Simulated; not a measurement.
# Counting the atoms in a cell of SnPt

SnPt, orthorhombic, space group Pmma (No. 51); a = 4.785 Å, b = 3.303 Å and c = 4.921 Å. The picture shows the structure after relaxing cell and atoms with PBE.

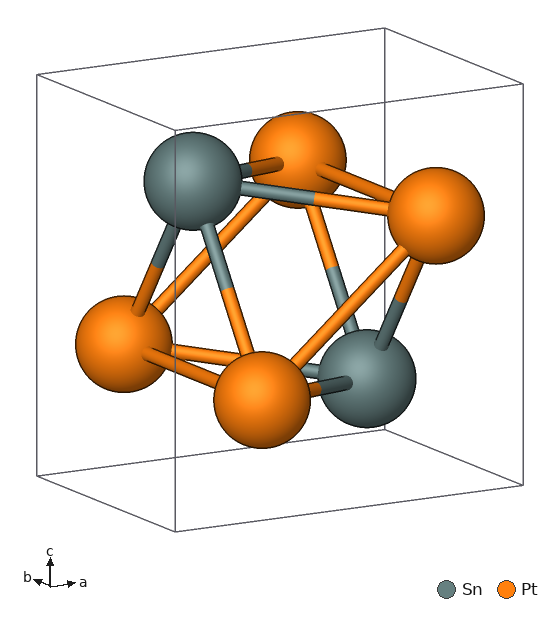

An atom on a face belongs half to this cell, one on an edge a quarter and one at a corner an eighth, since the neighbouring cells share it. That gives:

| element | place | drawn | share of each | atoms |
| --- | --- | --- | --- | --- |
| Sn | inside | 2 | 1 | 2 |
| Pt | on a face | 4 | 1/2 | 2 |

So the cell holds 2 Sn and 2 Pt, which is two formula units of SnPt.

Its volume is 77.77 Å³ and the atoms in it weigh 627.59 u, so the density is 627.59 × 1.6605 / 77.77 = 13.40 g/cm³.

The structure was constructed for the calculation and doesn't come from an experiment.

Measured cost: 94 s on 4 threads of Intel Xeon Platinum 8259CL at 2.50GHz (Skylake/Cascade Lake), shared host (cell relaxation, PBE, SnPt, 4 atoms, k-mesh 12×8×8, cutoff 420 eV).
